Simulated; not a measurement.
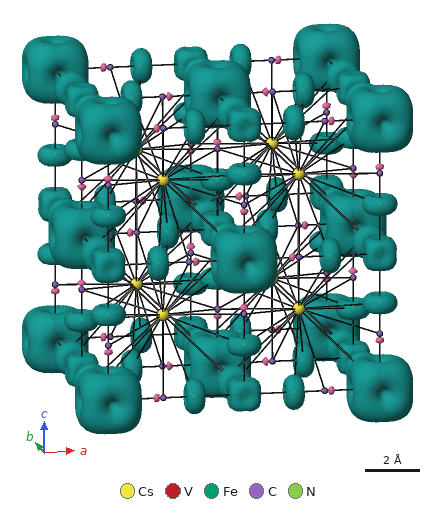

Cs2VFeC6N6. Isosurfaces of the spin density (up minus down) at +0.04 (teal) and −0.04 e/Å³ (pink), seen at an oblique angle. Sticks mark near contacts.

Space group Fm-3m; a structure generated by program, which may or may not match a known phase; spin-polarised.

Computed with an electronic-structure code, DFT PBE, scalar-relativistic, plane waves, PAW.

In a PAW calculation such maps are meaningful between the atoms, not at the nuclei.

Q: Describe the spin distribution.

A: The largest spin moments sit on V: +1.6 μB (×4) in one cell of 64 atoms, with smaller moments on other sites: Fe (up to +0.20 μB): parallel main moments (a ferromagnetic arrangement) in this solution. The cell of the calculation (16 atoms) carries 3.0 μB of net spin moment.

The PBE cell relaxation behind this (16 atoms in its input) took 3 min on one thread of Intel Xeon at 2.6 GHz (Ice Lake), with a peak memory of 1 GiB. The host was shared, so the time is rough. The program was a development build.
